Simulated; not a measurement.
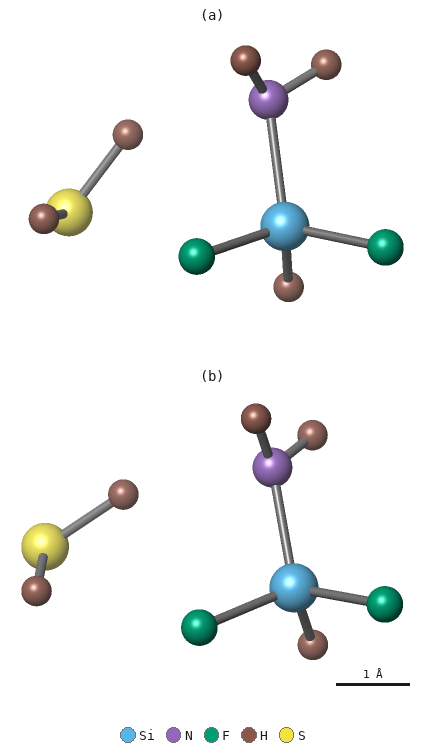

The structure of SiNH₅SF₂ before (top) and after (bottom) a relaxation, at one scale.

A ball-and-stick model, seen at a tilt.

The run was meant to prepare an end point of a later path (reaction) calculation, from a guessed geometry; whether the relaxed structure still is that end point isn't judged here.

Level of theory: RKS PBE/def2-SVP.

Input file:
```yaml
crystal:
  periodic: [false, false, false]
  atoms:
    - { symbol: Si, position_ang: [0.048986, -0.940473, -0.593725] }
    - { symbol: "N", position_ang: [1.213711, -0.005238, 0.381676] }
    - { symbol: F, position_ang: [0.636872, -2.412655, -0.997875] }
    - { symbol: F, position_ang: [-1.217307, -1.229067, 0.39156] }
    - { symbol: H, position_ang: [-0.330662, -0.270315, -1.858652] }
    - { symbol: H, position_ang: [-0.243044, 1.799733, 0.387253] }
    - { symbol: S, position_ang: [-1.521552, 2.089922, 0.006658] }
    - { symbol: H, position_ang: [2.162915, 0.073585, -0.00015] }
    - { symbol: H, position_ang: [1.270162, -0.309846, 1.361752] }
    - { symbol: H, position_ang: [-2.02018, 1.204253, 0.921604] }
basis:
  gaussian: { orbitals: def2-SVP }
hamiltonian:
  xc: pbe
relax:
  f_tol: 0.03
  max_steps: 50
```

Launched with:
```bash
dft run input.yaml --threads 2 --pin off --max-ram 3072MiB --backend cpu --events-out ev --progress --plain --runs-dir out
```

Q: What changed between the two?

A: The largest move after the best rigid fit is that of S7, 0.49 Å. Largest moves by element: S 0.49 Å, H 0.36 Å, F 0.28 Å, Si 0.15 Å, N 0.11 Å. Some distances before and after: Si1–N2 1.784 → 1.722 Å, S7–H10 1.368 → 1.362 Å, H6–S7 1.365 → 1.369 Å. Among the angles between lasting bonds that change: Si1–N2–H9 113.7° → 120.3°, Si1–N2–H8 116.2° → 119.1°, N2–Si1–H5 113.4° → 110.6°. Among other motions, groups turn about Si1–N2 by about 25°. After 11 accepted moves (12 points after the start) the energy has fallen by 8.49 kJ/mol. Largest force component: 0.8 eV/Å at the start, 0.029 eV/Å at the end. The line search rejected the trial step at point 4 of the run, counted from 0. The run took 14 s on 2 threads of Intel(R) Xeon(R) 6975P-C (Granite Rapids) (shared host), peak memory 0.16 GiB.

Limits of the set-up: the start holds two separate molecules, 2.3 Å apart at their closest, whose relative position is a soft coordinate and is computed without a dispersion correction.
